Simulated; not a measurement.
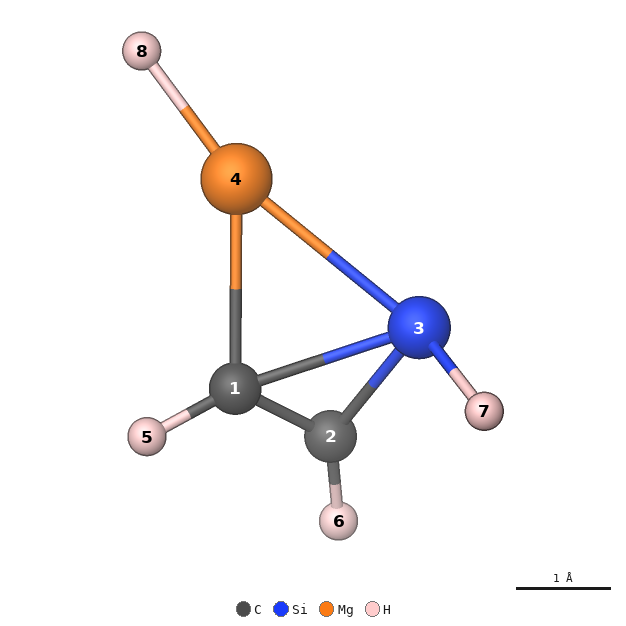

Orthographic view. Atoms fade into the background with distance from the viewer. Computed geometry: PBE0-D4/def2-TZVP optimisation. No frequency run is at hand to confirm it as a minimum.

Write a Z-matrix (Å, degrees) in the order of the atom numbers, with these reference atoms: 2 to 1; 3 to 2, 1; 4 to 1, 2, 3; 5 to 1, 2, 3; 6 to 2, 1, 5; 7 to 3, 2, 6; 8 to 4, 1, 5.

```
C  
C    1   1.331
Si   2   1.843   1    81.2
Mg   1   2.250   2   116.0   3    44.8
H    1   1.092   2   125.2   3  -152.3
H    2   1.084   1   131.6   5     9.7
H    3   1.515   2   104.7   6   -50.8
H    4   1.699   1   142.2   5   -28.1
```

Time and hardware: the PBE0-D4/def2-TZVP run behind this (8 atoms in its input) needed 1.7 min on 2 threads of Intel Xeon at 2.5 GHz. The host was shared with other jobs. The program was a development build.
